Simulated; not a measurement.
```sh
dft run in.yaml --threads 8 --pin off --events-out ev --progress --plain --max-ram 19148MiB
```

```yaml
crystal:
  periodic: [false, false, false]
  atoms:
    - {symbol: B, position_ang: [-1.008305, -0.759456, -0.276488]}
    - {symbol: C, position_ang: [-0.244350, -1.181166, 1.029754]}
    - {symbol: O, position_ang: [-1.449837, -1.660201, -1.213013]}
    - {symbol: O, position_ang: [-1.254192, 0.557067, -0.522158]}
    - {symbol: H, position_ang: [-0.037861, -0.326857, 1.674778]}
    - {symbol: H, position_ang: [-0.815568, -1.913985, 1.608358]}
    - {symbol: H, position_ang: [0.712061, -1.654995, 0.784875]}
    - {symbol: H, position_ang: [-1.250850, -2.570468, -0.989141]}
    - {symbol: H, position_ang: [-1.721322, 0.683432, -1.353510]}
basis:
  gaussian: {orbitals: def2-TZVPP}
hamiltonian: {xc: {name: BHLYP}, dispersion: d4}
```

Describe the molecule in this file.

The molecule is CH5BO2. Coordination: 1 B trigonal planar; 1 C tetrahedral; 2 O bent.

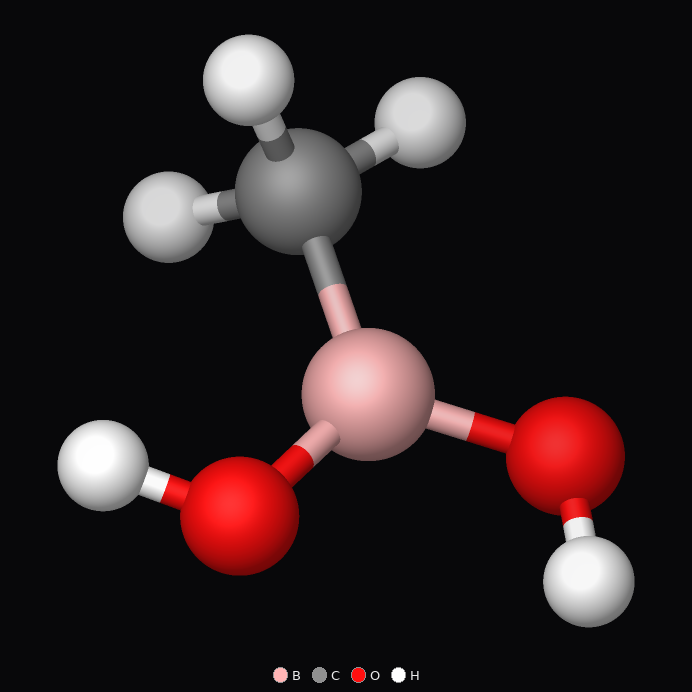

Cost: the BHLYP-D4/def2-TZVPP run behind this (9 atoms in its input) needed 0.75 s (wall time) on 8 threads of Arm Neoverse V1. The host was shared, and the program was a development build.
